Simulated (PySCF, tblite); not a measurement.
**C₅H₁₁BrGeO: geometry, infrared bands and NMR shifts**

What infrared bands and NMR shifts should C₅H₁₁BrGeO (`C[O][Ge@H]1[CH2][C@](C)(Br)[CH2]1`) show?

Programs: tblite 0.8.0 and PySCF 2.14.0, with density-fitted response routines of our own. Each step states its level of theory. These are calculated values for one molecule in the gas phase, unless marked as measured. Atoms are numbered from 0 throughout.

**1. The molecule as given**

19 atoms, charge 0, multiplicity 1; geometry from: force field or distance geometry start.

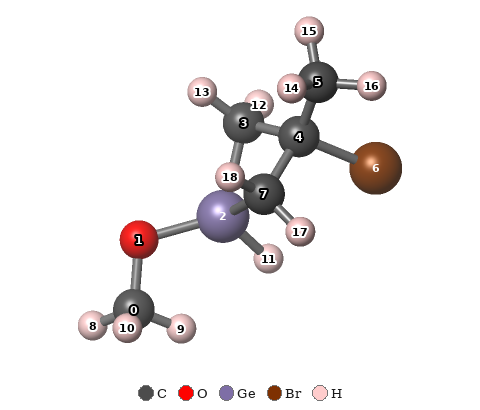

As it starts; carbon dark grey, oxygen red, germanium purple, bromine brown, hydrogen pink, atoms numbered.

**2. Relaxing the molecule with GFN2-xTB**

What the job is given:

```
{"job": {"kind": "relax", "xc": "GFN2-xTB", "basis": "xTB"}, "charge": 0, "multiplicity": 1}
C      3.387300    -0.095400    -0.359600
O      2.358400    -0.210800     0.593100
Ge     0.863100    -0.684100    -0.192200
C     -0.728100    -0.779400     0.889400
C     -1.495300    -0.063200    -0.162800
C     -2.678400     0.754000     0.273300
Br    -1.988600    -1.281300    -1.574200
C     -0.322500     0.794400    -0.604300
H      4.308700    -0.566400     0.034200
H      3.043100    -0.669200    -1.244800
H      3.556700     0.956100    -0.651700
H      0.946600    -1.702400    -1.337900
H     -1.027500    -1.846300     1.054300
H     -0.627900    -0.291600     1.870100
H     -2.387300     1.823000     0.437800
H     -3.188000     0.366100     1.179000
H     -3.437000     0.780500    -0.537800
H     -0.386100     1.038400    -1.685600
H     -0.207000     1.686800     0.027300
```

Run with:

```sh
$ OMP_NUM_THREADS=1 python probes_run.py task.json out
```

The driver reads the jobs from task.json and runs them one after another.

What it wrote:

```text
step      E/eV     max force
  0    -716.74468    3.895
  1    -717.05234    1.226
  2    -717.16027    1.185
  3    -717.27412    0.647
  4    -717.33723    0.820
  5    -717.40316    0.764
  6    -717.44782    0.677
  7    -717.48212    0.520
  8    -717.50709    0.558
  9    -717.52979    0.540
 10    -717.54815    0.317
 11    -717.56309    0.303
 12    -717.57397    0.285
 13    -717.58109    0.296
 14    -717.58588    0.175
 15    -717.58940    0.141
 16    -717.59288    0.173
 17    -717.59760    0.262
 18    -717.60387    0.278
 19    -717.61137    0.300
 20    -717.61946    0.249
 21    -717.62782    0.257
 22    -717.63593    0.260
 23    -717.64378    0.213
 24    -717.65130    0.240
 25    -717.65929    0.256
 26    -717.66889    0.330
 27    -717.67979    0.292
 28    -717.69058    0.230
 29    -717.69900    0.207
 30    -717.70542    0.219
 31    -717.71110    0.225
 32    -717.71368    0.238
 33    -717.71969    0.215
 34    -717.72326    0.133
 35    -717.72910    0.132
 36    -717.73197    0.189
 37    -717.73585    0.180
 38    -717.73822    0.122
 39    -717.74025    0.110
 40    -717.74183    0.106
 41    -717.74378    0.122
 42    -717.74576    0.110
 43    -717.74752    0.092
 44    -717.74889    0.095
 45    -717.75010    0.084
 46    -717.75121    0.085
 47    -717.75216    0.076
 48    -717.75291    0.073
 49    -717.75360    0.073
 50    -717.75435    0.081
 51    -717.75506    0.072
 52    -717.75553    0.045
 53    -717.75577    0.032
 54    -717.75592    0.032
 55    -717.75611    0.042
 56    -717.75635    0.042
 57    -717.75663    0.051
 58    -717.75691    0.043
 59    -717.75723    0.042
 60    -717.75762    0.047
 61    -717.75812    0.054
 62    -717.75864    0.065
 63    -717.75906    0.051
 64    -717.75934    0.039
 65    -717.75958    0.046
 66    -717.75983    0.043
 67    -717.76010    0.036
 68    -717.76033    0.028
 69    -717.76048    0.024
 70    -717.76060    0.033
 71    -717.76072    0.038
 72    -717.76083    0.028
 73    -717.76092    0.018
 74    -717.76099    0.018
 75    -717.76105    0.020
 76    -717.76112    0.020
 77    -717.76119    0.016
 78    -717.76123    0.017
 79    -717.76128    0.020
 80    -717.76134    0.022
 81    -717.76144    0.031
 82    -717.76155    0.026
 83    -717.76164    0.022
 84    -717.76169    0.019
 85    -717.76176    0.020
 86    -717.76186    0.029
 87    -717.76201    0.030
 88    -717.76219    0.030
 89    -717.76234    0.031
 90    -717.76247    0.027
 91    -717.76261    0.030
 92    -717.76272    0.021
 93    -717.76278    0.016
 94    -717.76281    0.017
 95    -717.76284    0.017
 96    -717.76291    0.017
 97    -717.76299    0.015
 98    -717.76303    0.012
 99    -717.76305    0.011
100    -717.76307    0.009
```

The steps of the relaxation: (not every step is listed)

```
step  energy from step 0 (eV)  largest force (eV/Å)
   0                   0.0000                3.8949
   1                  -0.3077                1.2259
   2                  -0.4156                1.1851
   3                  -0.5294                0.6469
   4                  -0.5925                0.8200
   5                  -0.6585                0.7644
   6                  -0.7031                0.6770
   7                  -0.7374                0.5203
   8                  -0.7624                0.5585
  16                  -0.8482                0.1732
  24                  -0.9066                0.2400
  32                  -0.9690                0.2384
  40                  -0.9972                0.1056
  48                  -1.0082                0.0727
  56                  -1.0117                0.0417
  64                  -1.0147                0.0388
  72                  -1.0162                0.0277
  80                  -1.0167                0.0225
  88                  -1.0175                0.0299
  95                  -1.0182                0.0172
  96                  -1.0182                0.0175
  97                  -1.0183                0.0149
  98                  -1.0183                0.0123
  99                  -1.0184                0.0108
 100                  -1.0184                0.0093
```

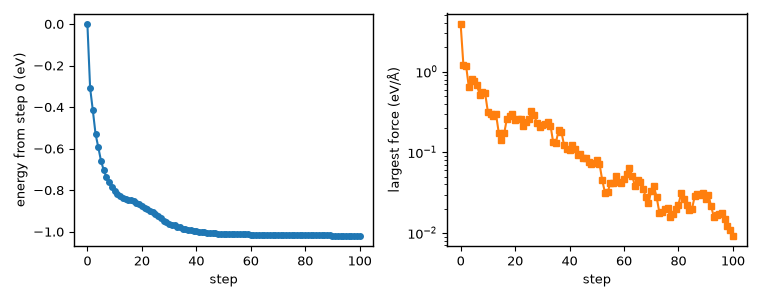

Energy and force, step by step.

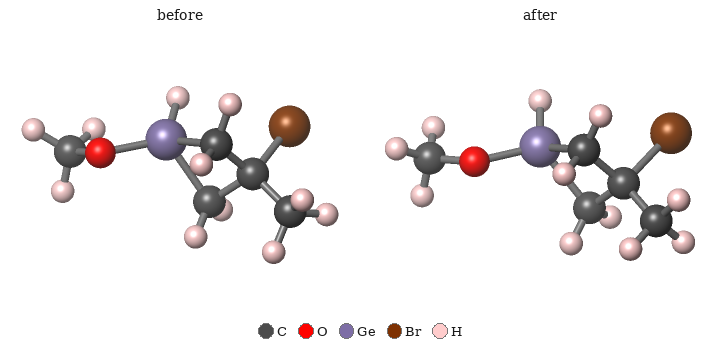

Before and after, at one scale.

Distances of close pairs at the start and the end, largest changes first:

```
  bond  before (Å)  after (Å)  change (Å)
Ge2–C7       1.939      2.017      +0.078
Ge2–C3       1.926      1.998      +0.072
C4–Br6       1.929      1.983      +0.055
 C3–C4       1.486      1.531      +0.045
C3–H12       1.120      1.087      -0.033
C5–H14       1.120      1.090      -0.030
C7–H17       1.110      1.087      -0.023
C5–H16       1.111      1.089      -0.022
```

The end geometry stands in the next job.

**3. Harmonic vibrations with GFN2-xTB**

What the job is given:

```
{"job": {"kind": "ir", "xc": "GFN2-xTB", "basis": "xTB"}, "charge": 0, "multiplicity": 1}
C      3.569303    -0.104701    -0.215715
O      2.259313    -0.179024     0.298666
Ge     0.783584    -0.694452    -0.525631
C     -0.700779    -0.825035     0.805969
C     -1.582346    -0.028179    -0.159582
C     -2.686079     0.791548     0.467892
Br    -2.394810    -1.352909    -1.392166
C     -0.550360     0.749125    -0.980133
H      4.254908    -0.306408     0.608690
H      3.742294    -0.835872    -1.008586
H      3.768135     0.893768    -0.610295
H      1.148028    -1.786415    -1.537164
H     -1.131439    -1.762769     1.148371
H     -0.458092    -0.217312     1.679842
H     -2.251353     1.533060     1.137955
H     -3.360370     0.156252     1.040512
H     -3.263852     1.309307    -0.296578
H     -0.865521     0.993883    -1.991299
H     -0.290368     1.675385    -0.463045
```

What it wrote:

```text
mode    cm-1     km/mol
  1      41.3      2.02
  2      56.1      3.83
  3      87.7      1.86
  4      92.6      0.53
  5     123.3     11.40
  6     210.4      4.95
  7     222.8      0.11
  8     254.2      3.11
  9     268.0      0.09
 10     306.0      9.30
 11     362.2      2.02
 12     380.3      0.82
 13     473.7    153.96
 14     495.2     46.60
 15     503.8     15.62
 16     568.3     61.22
 17     625.6     93.52
 18     647.8     21.74
 19     687.9     30.62
 20     788.1    117.59
 21     868.0      0.74
 22     951.1      0.96
 23    1011.1     28.18
 24    1034.1      2.72
 25    1057.9    189.72
 26    1099.8      5.04
 27    1128.8      8.99
 28    1130.4      2.51
 29    1136.4      4.62
 30    1163.2     31.25
 31    1188.3      8.81
 32    1230.3      7.35
 33    1409.0     14.67
 34    1413.7      1.65
 35    1434.8     18.89
 36    1445.5      4.95
 37    1478.7      4.94
 38    1482.1      4.80
 39    1484.1      3.74
 40    1487.1      3.27
 41    1753.4    373.67
 42    2941.0     32.17
 43    2953.6      9.76
 44    2957.3     39.12
 45    2961.2     28.08
 46    2977.4     33.35
 47    3006.6     18.94
 48    3009.0     15.37
 49    3010.0     37.93
 50    3021.2     18.52
 51    3025.8     15.97
```

Which atoms move in the most intense modes:

```
cm⁻¹  km/mol                                  atoms
 474   154.0                      O1 51 %, Ge2 27 %
 495    46.6                               H11 76 %
 568    61.2             C7 36 %, C3 27 %, Ge2 13 %
 626    93.5                               H11 82 %
 788   117.6  H12 18 %, H17 17 %, C3 12 %, H13 11 %
1058   189.7                       O1 50 %, C0 46 %
1753   373.7                               H11 98 %
2957    39.1                               H10 81 %
```

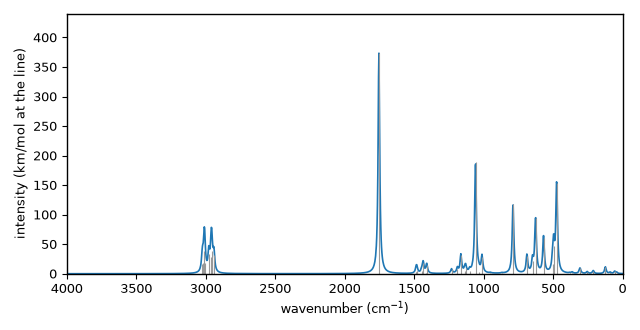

The infrared spectrum from these modes, unscaled. Lines are broadened to a width of 14 cm⁻¹ (Lorentzian).

**4. NMR shieldings: PBE0/pcSseg-1**

Settings changed since step 3:

```diff
@@ -1,2 +1,2 @@
-{"job": {"kind": "ir", "xc": "GFN2-xTB", "basis": "xTB"}, "charge": 0, "multiplicity": 1}
+{"job": {"kind": "nmr", "xc": "PBE0", "basis": "pcSseg-1"}, "charge": 0, "multiplicity": 1}
 C      3.569303    -0.104701    -0.215715
```

Method: GIAO PBE0/pcSseg-1 NMR shielding, non-relativistic, gas phase.

What it wrote:

```text
coarse grid: 73024 points
cycle   1  E = -4921.9546841665  dE = -1.016e+00  |g| = 1.325e+00  |ddm| = 4.072e+00
cycle   2  E = -4921.7075278405  dE =  2.472e-01  |g| = 1.637e+00  |ddm| = 1.948e+00
cycle   3  E = -4922.0962577941  dE = -3.887e-01  |g| = 3.854e-01  |ddm| = 1.570e+00
cycle   4  E = -4922.1209904510  dE = -2.473e-02  |g| = 1.125e-01  |ddm| = 3.404e-01
cycle   5  E = -4922.1228294660  dE = -1.839e-03  |g| = 2.777e-02  |ddm| = 1.046e-01
cycle   6  E = -4922.1229703076  dE = -1.408e-04  |g| = 9.120e-03  |ddm| = 3.376e-02
cycle   7  E = -4922.1229905458  dE = -2.024e-05  |g| = 2.839e-03  |ddm| = 1.100e-02
cycle   8  E = -4922.1229920863  dE = -1.540e-06  |g| = 4.264e-04  |ddm| = 2.870e-03
final grid: 152456 points
cycle   9  E = -4922.1229253237  dE = -2.989e-08  |g| = 5.677e-04  |ddm| = 2.238e-03
cycle  10  E = -4922.1229252236  dE =  1.001e-07  |g| = 8.650e-04  |ddm| = 1.353e-03
cycle  11  E = -4922.1229253995  dE = -1.759e-07  |g| = 1.037e-04  |ddm| = 8.504e-04
cycle  12  E = -4922.1229254019  dE = -2.444e-09  |g| = 1.297e-05  |ddm| = 9.430e-05
cycle  13  E = -4922.1229254019  dE = -2.638e-11  |g| = 4.642e-06  |ddm| = 1.708e-05
converged SCF energy = -4922.1229254019

GIAO shielding tensors (ppm)
atom      isotropic    diamagn.    paramagn.     s11        s22        s33       span
  0 C      128.108     238.797    -110.689     98.890    100.042    185.391     86.502
  1 O      309.018     403.312     -94.294    244.910    329.740    352.404    107.493
  2 Ge    1311.378    2755.539   -1444.161   1198.685   1216.934   1518.513    319.828
  3 C      132.594     250.976    -118.382    100.190    124.697    172.895     72.704
  4 C      107.835     252.546    -144.711     78.712     95.623    149.170     70.458
  5 C      147.485     243.233     -95.748    119.662    141.033    181.761     62.100
  6 Br    1862.952    3124.743   -1261.791   1205.627   1510.372   2872.857   1667.231
  7 C      131.875     251.451    -119.576    101.376    125.911    168.337     66.962
  8 H       27.528      26.598       0.930     22.848     24.728     35.008     12.160
  9 H       28.101      27.097       1.004     23.837     25.576     34.891     11.055
 10 H       27.735      27.678       0.057     23.045     25.112     35.049     12.003
 11 H       25.422      28.642      -3.220     17.894     23.074     35.298     17.404
 12 H       28.878      31.878      -3.000     24.357     27.507     34.770     10.413
 13 H       29.217      32.388      -3.171     24.852     28.823     33.975      9.123
 14 H       30.280      29.056       1.224     25.890     28.080     36.871     10.981
 15 H       29.492      28.630       0.862     25.400     27.547     35.530     10.130
 16 H       29.487      28.660       0.827     25.313     27.624     35.522     10.210
 17 H       28.937      32.095      -3.158     24.417     27.599     34.794     10.377
 18 H       29.324      32.498      -3.175     25.105     28.742     34.123      9.018
```

Run time: 2.2 min. Hardware: 1 thread of Arm Neoverse N1, shared host; peak memory 1.1 GiB.

Shifts follow as δ = σ(reference) − σ, with reference shieldings (ppm) from runs at the same level and on the same kind of geometry: 1H TMS 31.72, 13C TMS 186.9, 17O H2O 336.1, 73Ge GeMe4 1331, 79Br HBr 2622. The references are single molecules in the gas phase, so shifts against H2O, NH3, PH3, H3PO4 or CFCl3 are not on the usual liquid scales and can be off by tens of ppm. Atoms listed in one row are averaged.

```
        atoms                                                     environment  σ (ppm)  δ (ppm)
           C4                       fully substituted sp3 carbon bonded to Br    107.8     79.1
           C0                                       methyl carbon bonded to O    128.1     58.8
       C3, C7                                            sp3 CH2 bonded to Ge    132.2     54.7
           C5                                                   methyl carbon    147.5     39.4
          H11  hydrogen on a germanium bonded to 2 C, O, in a 4-membered ring    25.42     6.29
  H8, H9, H10                         hydrogen on a methyl carbon bonded to O    27.79     3.93
     H12, H17                             hydrogen on an sp3 CH2 bonded to Ge    28.91     2.81
     H13, H18                             hydrogen on an sp3 CH2 bonded to Ge    29.27     2.45
H14, H15, H16                                     hydrogen on a methyl carbon    29.75     1.96
           O1                                          oxygen bonded to C, Ge    309.0     27.1
          Ge2             germanium bonded to 2 C, O, H, in a 4-membered ring     1311       20
          Br6                                             bromine bonded to C     1863      759
```

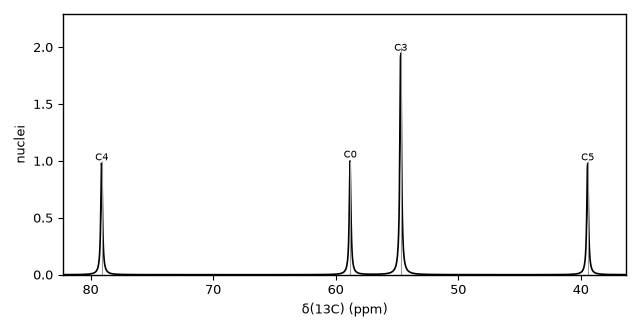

13C lines at the computed shifts, without couplings. Lines are broadened to a width of 0.16 ppm (Lorentzian).

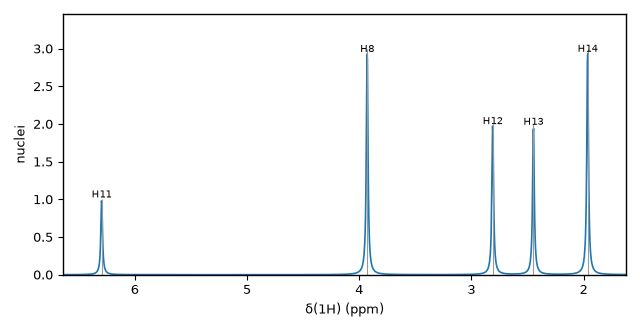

1H lines at the computed shifts, without couplings. Lines are broadened to a width of 0.02 ppm (Lorentzian).

The run also stored atomic charges by several schemes (e):

```
 atoms  Mulliken    IAO  Hirshfeld  ESP fit
    C0      0.00  -0.19      -0.05    -0.08
    O1     -0.73  -0.61      -0.25    -0.40
   Ge2      0.81   0.95       0.43     0.63
C3, C7     -0.26  -0.52      -0.17    -0.59
    C4     -0.61   0.05       0.04     0.26
    C5     -0.08  -0.42      -0.13    -0.61
   Br6     -0.10  -0.11      -0.04    -0.14
```

Hirshfeld charges:

C0 -0.05; O1 -0.25; Ge2 0.43; C3 -0.17; C4 0.04; C5 -0.13; Br6 -0.04; C7 -0.17; H8 0.05; H9 0.03; H10 0.04; H11 -0.06; H12 0.03; H13 0.04; H14 0.05; H15 0.04; H16 0.04; H17 0.03; H18 0.04

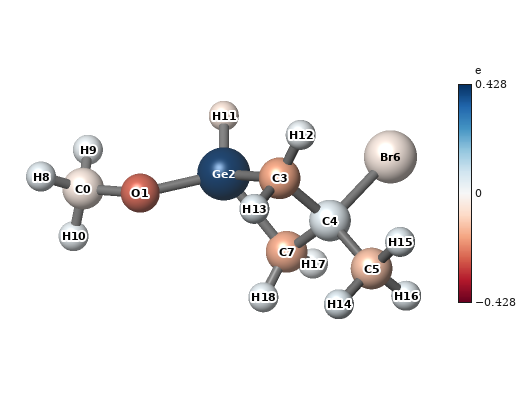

Hirshfeld charges, as colours on the atoms.

Mayer bond orders: C0–O1 0.91, O1–Ge2 0.83, Ge2–C3 0.93, C3–C4 0.91, C4–C5 1.02, C4–Br6 0.99, C4–C7 0.91, C7–Ge2 0.90.

Ring of atoms Ge2, C3, C4, C7: NICS(0) -1.9, NICS(1) -2.6, NICS(1)zz -1.1 ppm (means of both faces).

The two faces differ (NICS(1)zz -5.1 and 2.9 ppm).

The fields below are evaluated on a grid from the run's orbitals.

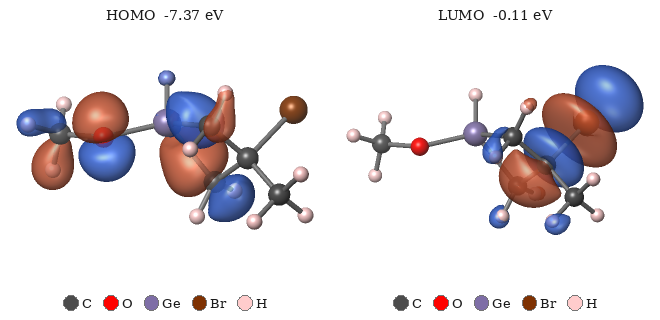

Frontier orbitals at PBE0/pcSseg-1; each surface holds 70 % of the orbital's density, blue and red mark the sign.

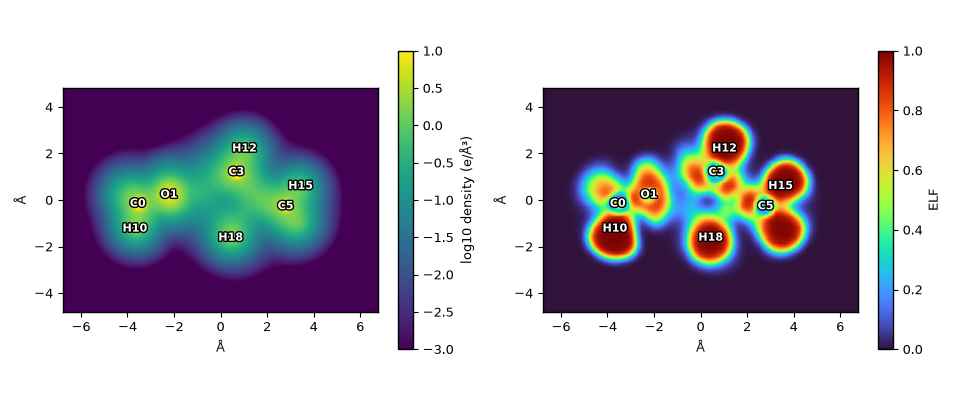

Density (left) and ELF (right) in a plane through or near 8 of the atoms.

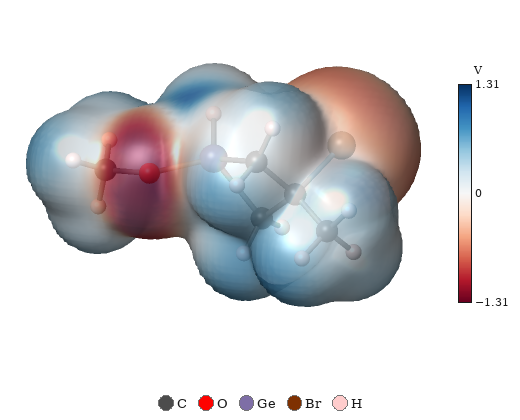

The potential that a unit positive charge feels on the 0.002 e/bohr³ surface, from -1.31 V near O1 to 0.93 V near Ge2.

**5. Results**

| quantity | value |
| --- | --- |
| strongest single infrared mode (GFN2-xTB) | 1753 cm⁻¹, 374 km/mol |
| zero-point energy (GFN2-xTB) | 90.7 kcal/mol |
| 13C shifts against TMS (PBE0/pcSseg-1, means over atoms taken as alike) | 79.1, 58.8, 54.7, 39.4 ppm |
| 1H shifts against TMS (PBE0/pcSseg-1, means over atoms taken as alike) | 6.29, 3.93, 2.81, 2.45, 1.96 ppm |
| 17O shifts against H2O (PBE0/pcSseg-1) | 27.1 ppm |
| 73Ge shifts against GeMe4 (PBE0/pcSseg-1) | 20 ppm |
| 79Br shifts against HBr (PBE0/pcSseg-1) | 759 ppm |
| surface potential, least and greatest | -1.31 V and 0.93 V |

**Reading.** The optimisation took 100 steps and gained 1.018 eV; among the close pairs (by a distance rule), Ge2–C7 changed most, from 1.939 to 2.017 Å. No mode is imaginary among the 51: a minimum at this level. The strongest single mode, at 1753 cm⁻¹, moves mainly H11. Unscaled tight-binding wavenumbers are off by several per cent, some by more. Its intensities can rank the bands wrongly. C4 stands next to heavy halogen, whose spin-orbit shielding this run leaves out, so the computed shift lies too far downfield, most of all for carbon beside Br or I. At PBE0/pcSseg-1: The widest tensor belongs to Br6: span 1667 ppm, with a paramagnetic part of -1262 ppm. Spin-orbit coupling is left out, which matters for shieldings and couplings at and beside the heavy atoms.
